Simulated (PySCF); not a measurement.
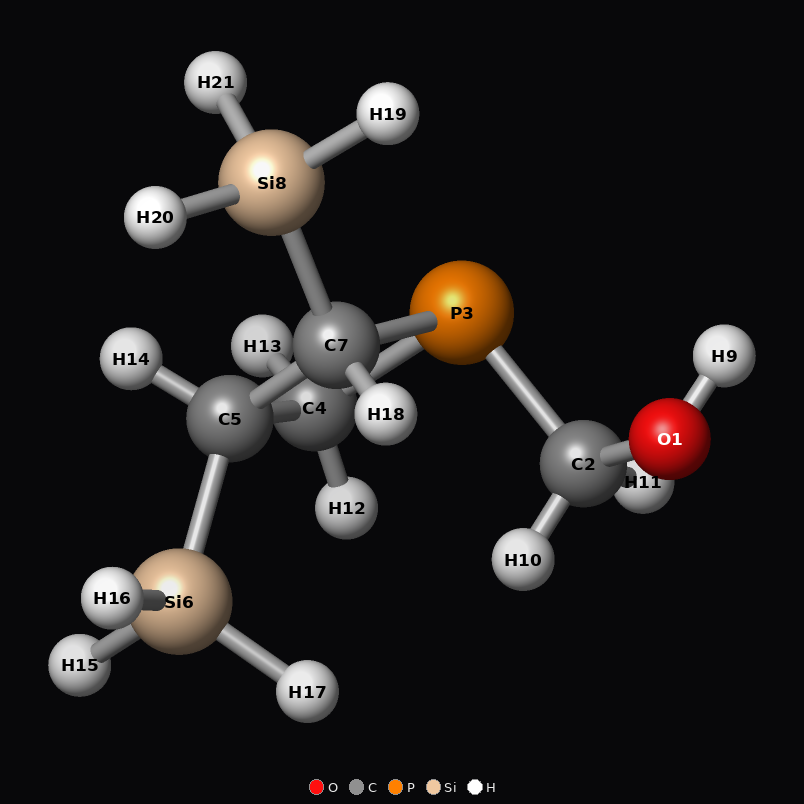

Computed geometry: PBE0-D3(BJ)/def2-SVP optimisation. No frequency run is at hand to confirm it as a minimum. Properties computed with delta-SCF UKS SCAN, pcX-2 on the ionised atom, pcseg-1 elsewhere, spin-free X2C (PySCF 2.14.0).

Give the core-electron binding energies (to vacuum; p and d levels without spin–orbit splitting) of O1 1s, C2 1s, P3 1s, P3 2p, C4 1s, C5 1s, Si6 1s, Si6 2p, C7 1s, Si8 1s, Si8 2p.

| atom | level | binding energy (eV) |
| --- | --- | --- |
| O1 | 1s | 538.8 |
| C2 | 1s | 291.8 |
| P3 | 1s | 2149.4 |
| P3 | 2p | 136.2 |
| C4 | 1s | 290.4 |
| C5 | 1s | 290.4 |
| Si6 | 1s | 1846.3 |
| Si6 | 2p | 106.7 |
| C7 | 1s | 289.8 |
| Si8 | 1s | 1846.2 |
| Si8 | 2p | 106.6 |

Timing: the PySCF run behind this (21 atoms in its input) took 2.9 min (wall time) on one thread of AMD EPYC 9R14, with a peak memory of 0.72 GiB. The host was shared with other jobs, which can slow a run.
